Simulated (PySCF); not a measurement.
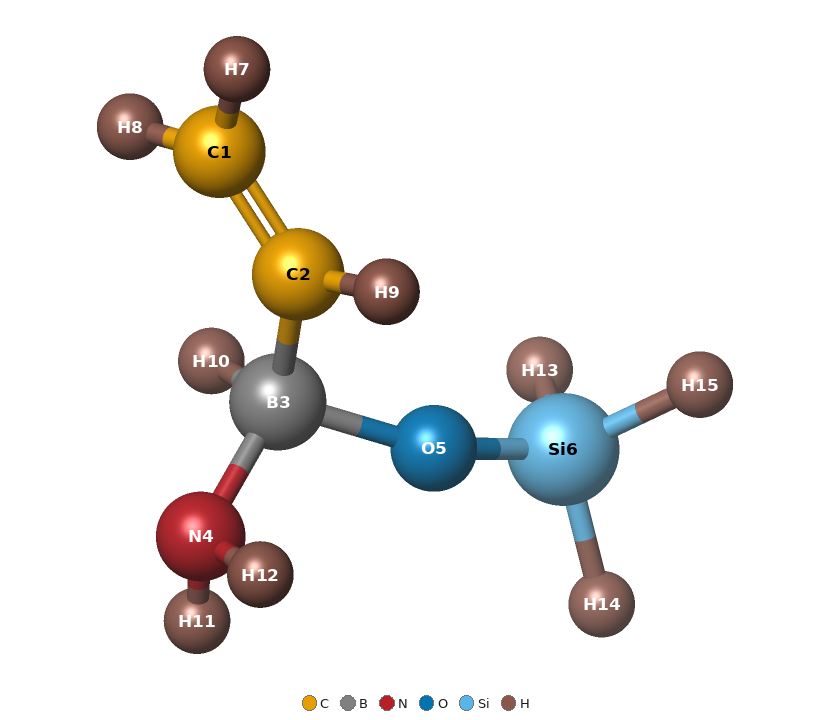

The species has charge −1 and is a spin singlet. The computed structure is the end point of a GFN2-xTB optimisation. No frequency run is at hand to confirm it as a minimum. Properties computed with B3LYP/pcJ-1 indirect spin-spin coupling, non-relativistic, gas phase (PySCF 2.14.0). Isotopes: 11B, 13C, 1H, 15N, 17O, 29Si.

Give the spin–spin coupling constants of these pairs, with the number of bonds between them: C2/B3, N4/H12, N4/H11, O5/Si6, Si6/H14, Si6/H13, N4/O5, N4/H10, B3/H14.

```
    pair  bonds apart  J (Hz)
  C2, B3            1    63.2
 N4, H12            1   −59.2
 N4, H11            1   −59.1
 O5, Si6            1   −17.2
Si6, H14            1  −195.2
Si6, H13            1  −188.9
  N4, O5            2     0.8
 N4, H10            2    −5.8
 B3, H14            3     0.5
```

The geometry is semi-empirical. Around B, Si such bond lengths and angles can be off by a tenth of an ångström or more and by several degrees, and values that hang on the shape move with them.

Time and hardware: the B3LYP/pcJ-1 indirect spin-spin coupling run behind this (15 atoms in its input) took 64 s of wall time on one thread (processor not recorded).
